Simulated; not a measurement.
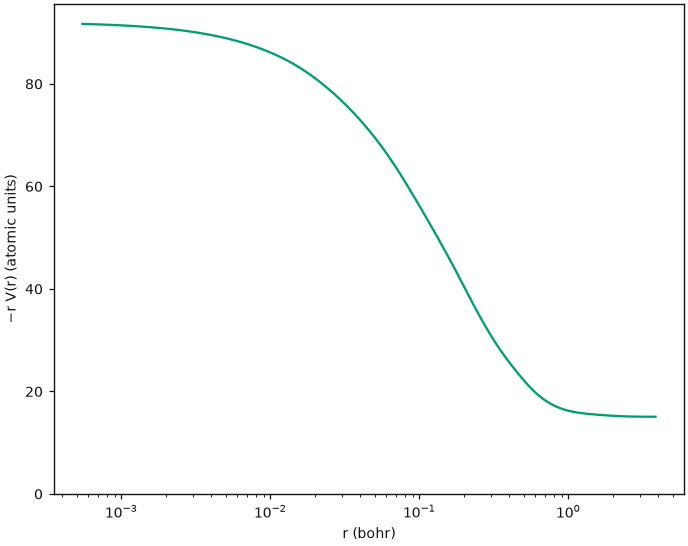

System: the U¹⁴⁺ ion, configuration [Xe] 4f14 5d10. Theory: scalar-relativistic Kohn-Sham, LB94 model potential, spin-unpolarised, spherical densities, finite nucleus (computed with the in-house radial solver).

```
Z 92
configuration [Xe] 4f14 5d10 6s0 6p0 5f0 6d0
relativity scalar-relativistic
functional lda,pw
spin unpolarised
nucleus finite rms 5.8571 fm
c 137.035999084
```

Launched within a batch that task.json describes:
```bash
python run_ks.py task.json out
```

The plot shows the screened charge −r V(r) of the Kohn-Sham potential.

Q: What does the plot show?

Answer: Close to the nucleus it reaches 91.7, near the nuclear charge 92; inside the finite nucleus, left of the plot, it would fall to zero. It falls through 53, midway between the nuclear and the ionic charge, at r = 0.12 bohr, and stands at 15.07 at the end of the plot (r = 3.8 bohr); the net charge is +14. The exact potential would level off one unit above the net charge.

The run behind this took 15 s of wall time on one thread (processor not recorded).
